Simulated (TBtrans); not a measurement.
# Conductance against thickness: layers of Ag in Al(111), on the host's sites

Runs of layers of Ag in Al(111), on the host's sites, by PBE in SIESTA and TBtrans, DZP basis; each point is a run of its own. Both spins are treated alike.

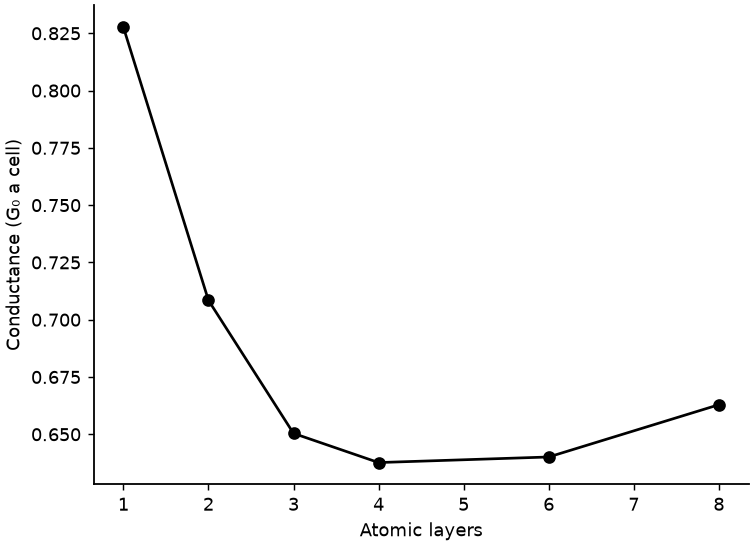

With one layer the conductance is 0.828 G₀ a cell, with eight it is 0.663. In the plane the film is squeezed or stretched to the host's lattice.

Values given without a source come from calculations.

Measured cost of this study's runs, whether or not they are used above (TBtrans, transmission, PBE, k-mesh 10×10×2, basis DZP, transverse mesh 18×18), all on 4 MPI ranks of Arm Neoverse V2, shared host:

| formula | atoms | wall time |
| --- | --- | --- |
| Al14Ag | 15 | 24 s |
| Al13Ag2 | 15 | 24 s |
| Al4Ag | 15 | 24 s |
| Al7Ag2 | 18 | 26 s |
| Al2Ag | 18 | 26 s |
| Al13Ag8 | 21 | 29 s |

Each time is that of one step. Some steps read the files of earlier runs, which need not all be listed here.
